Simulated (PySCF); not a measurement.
Single-point calculation, with input and output: C$_{2}$F$_{4}$ (charge +1)

- system: C$_{2}$F$_{4}$, charge +1, multiplicity 2
- method: B3LYP/6-31G*, UKS (PySCF 2.14.0)

The geometry is that of the parent species in another charge or spin state. The geometry comes from this level: PBE0-D4/def2-TZVP.

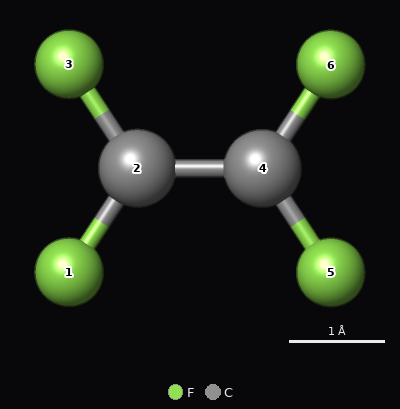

*The structure (ball-and-stick view, seen on its broad side; atoms are numbered from 1 in the order of the input).*

Summary

- outcome: converged
- total energy: −475.131148 hartree
- basis functions: 84
- ⟨S²⟩: 0.751
- hardware: 1 thread of Arm Neoverse V1, 24 GiB of memory available, shared host
- wall time: 36 s
- peak memory: 0.45 GiB

Further notes kept with the run: dipole of an ion depends on the origin.

The input (job.py)
```python
from pyscf import gto, dft

system = gto.Mole()
system.atom = '''
F    1.169200  -1.134500  -0.708000
C    0.202500  -0.640200   0.025700
F   -0.337500  -1.520600   0.832300
C   -0.188400   0.618800  -0.041100
F    0.351500   1.499300  -0.847600
F   -1.155200   1.113100   0.692600
'''
system.max_memory = 1860
system.charge = 1
system.spin = 1
system.verbose = 3
system.basis = '6-31g*'
system.build()

myscf = dft.UKS(system)
myscf.xc = 'b3lyp'
myscf.grids.level = 5
myscf.conv_tol = 1e-10
myscf.kernel()
if not myscf.converged:
    myscf = myscf.newton().run(myscf.mo_coeff, myscf.mo_occ)

e_final = myscf.e_tot
print(f'total energy: {e_final:.8f} hartree')
```

Launched with:
```bash
OMP_NUM_THREADS=1 python job.py
```

Log
```
[file] SyntaxWarning: invalid escape sequence '\W'
  S = {(paw_set(r)[0], bool(re.search(r"spin_orbit\W+true|paw_fr", str((r.get("files") or {}).get("input") or "")) or re.search("(?i)spin.orbit\W+(value\W+)?(true|yes)|value\W+spin-orbit", json.dumps(r.get("inputs"), default=str)))) for r in records}

WARN: HOMO -0.224475795788778 >= LUMO -0.224475795788778

converged SCF energy = -475.13114824885  <S^2> = 0.75118369  2S+1 = 2.0011833
total energy: -475.13114825 hartree
```
